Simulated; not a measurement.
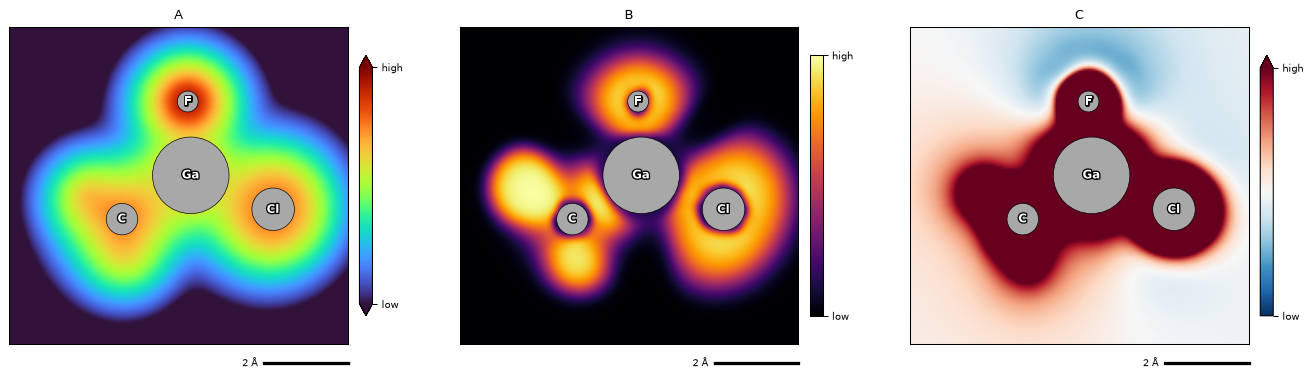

CH$_{2}$BrClFGa (SMILES [F][Ga]([Cl])[CH2]Br): 3 fields on the plane of atoms C1, Ga5 and Cl3, with unlabelled colour scales. Grey discs cover the atomic cores.

Geometry: PBE0-D3(BJ)/pcseg-1.

All numbers below come from isolated molecule in a Gaussian basis; Kohn-Sham density functional theory, functional PBE0.

```tsv
atom	x (Å)	y (Å)	z (Å)
C	-0.0302	-0.2639	-0.6441
Br	-1.2967	0.8570	0.3638
Cl	-0.6907	-3.4089	1.0386
F	-1.9222	-2.5586	-1.8956
Ga	-0.8698	-2.0261	-0.5760
H	0.0356	0.1555	-1.6498
H	0.9297	-0.1993	-0.1291
```

Match the panels to the quantities (electron density, electron localisation function and electrostatic potential).

Panel A: electron density. Panel B: electron localisation function. Panel C: electrostatic potential (strongly positive close to the atoms, with negative regions outside electron-rich atoms). From the grid: Ga–F (1.77 Å): the density is about 0.87 e/Å³ at the midpoint; the ELF peaks at about 0.80 in the valence shell of F, 0.5 Å from its nucleus, and is about 0.20 at the midpoint. C–Ga (1.95 Å): ρ is about 0.81 e/Å³ halfway; the ELF peaks at about 0.95 in the valence shell of C, 0.7 Å from its nucleus, and is about 0.55 at the midpoint.

The run behind this (7 atoms in its input) took 8.7 s of wall time on 2 threads of Intel Xeon 6975P-C (Granite Rapids). Launch command: `dft run input.yaml --threads 2 --pin off --max-ram 4350MiB --events-out events.jsonl --progress --plain --runs-dir runs`. The host was shared, so the time is rough. The program was a development build.
